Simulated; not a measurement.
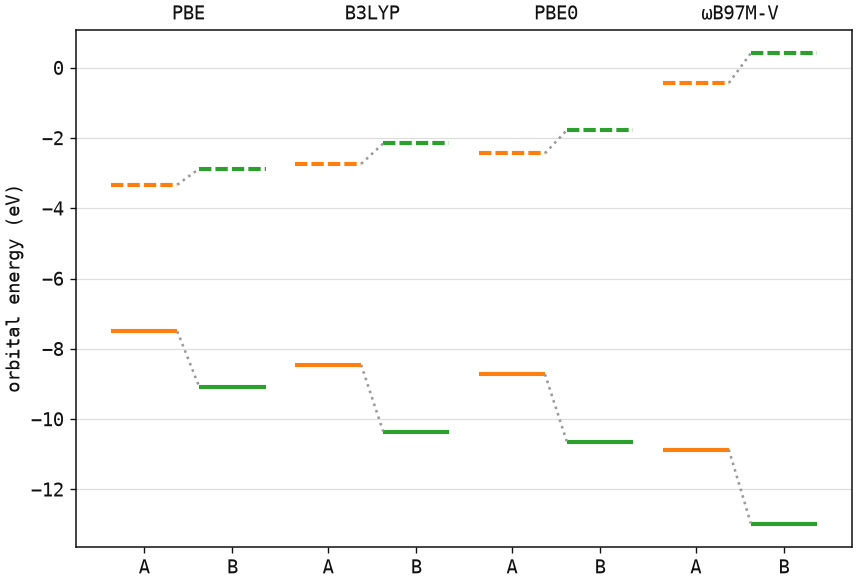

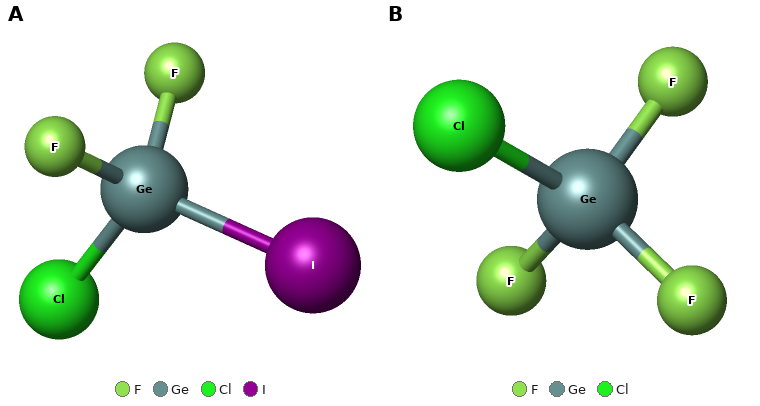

One change: A, GeIClF₂ (SMILES [F][Ge]([F])([Cl])[I]), becomes B, GeClF₃ (SMILES [F][Ge]([F])([F])[Cl]). I on Ge is replaced by F. HOMO (solid) and LUMO (dashed) computed in def2-TZVPP at PBE0-D4/def2-TZVP geometries, both minima by their frequencies, gas phase. Empty levels above zero depend strongly on the basis.

What does the change do to HOMO and LUMO?

PBE: the HOMO falls by 1.59 eV, the LUMO rises by 0.46 eV, and the separation goes from 4.17 to 6.23 eV. B3LYP: the HOMO falls by 1.90 eV, the LUMO rises by 0.58 eV, and the separation goes from 5.72 to 8.20 eV. PBE0: the HOMO falls by 1.94 eV, the LUMO rises by 0.67 eV, and the separation goes from 6.29 to 8.89 eV. ωB97M-V: the HOMO falls by 2.10 eV, the LUMO rises by 0.85 eV, and the separation goes from 10.43 to 13.39 eV.

Do the functionals agree on the effect?

They agree on the direction for both levels; the HOMO shift lies between −2.10 and −1.59 eV and the LUMO shift between 0.46 and 0.85 eV, while the separations themselves differ by up to 7.2 eV between functionals.

Caveats: core potentials past krypton; spin-orbit coupling is left out, and with I it can shift these values.
